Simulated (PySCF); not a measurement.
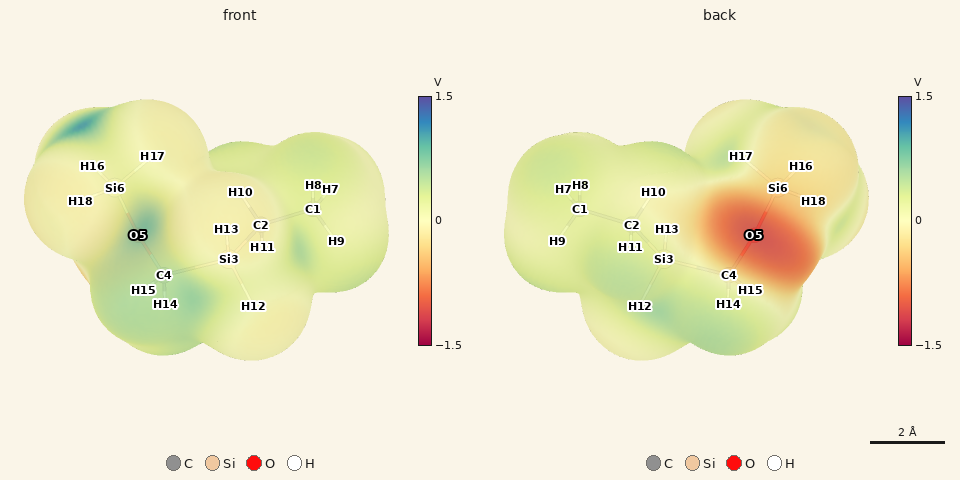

Figure. C3H12OSi2 (SMILES CC[SiH2]CO[SiH3]). The electrostatic potential painted on the density surface at 0.001 e/bohr³, seen from the front and from behind; red is negative and blue positive.

Geometry: GFN2-xTB.

Level of theory: CAM-B3LYP/def2-SVPD, SCF density, gas phase in PySCF.

Input

```
{"job": {"kind": "uv", "xc": "CAM-B3LYP", "basis": "def2-SVPD", "nstates": 8, "ntriplets": 3}, "charge": 0, "multiplicity": 1}
C     -2.623568     1.082863    -0.360927
C     -1.477708     0.161126     0.044508
Si    -0.380681    -0.365085    -1.414783
C      1.031679    -1.476957    -0.757026
O      1.690982    -0.943832     0.364053
Si     2.726058     0.286329     0.487048
H     -3.222443     1.362447     0.504226
H     -2.241864     1.991853    -0.819495
H     -3.273719     0.591359    -1.080708
H     -0.861842     0.665842     0.792309
H     -1.891266    -0.722185     0.536736
H     -1.118480    -1.165412    -2.401828
H      0.199677     0.805549    -2.084649
H      0.637524    -2.449690    -0.446533
H      1.758293    -1.669312    -1.553317
H      3.045020     0.174488     1.901398
H      2.104825     1.570185     0.137259
H      3.888755     0.106748    -0.389448
```

Command:

```sh
OMP_NUM_THREADS=1 python probes_run.py task.json out
```

### Describe the electrostatic potential map.

The most negative region (about −1.0 V, or −23 kcal/mol for a unit charge) lies over O5, the most positive (about +0.9 V, or +21 kcal/mol for a unit charge) over Si6. O5 is a likely acceptor of a hydrogen bond.

### How polar is the molecule by this calculation?

Its dipole moment is 0.71 D.

Cost: the TDDFT CAM-B3LYP/def2-SVPD run behind this (18 atoms in its input) took 56 s on one thread of Arm Neoverse V1, with a peak memory of 0.97 GiB. The host was shared with other jobs, which can slow a run.
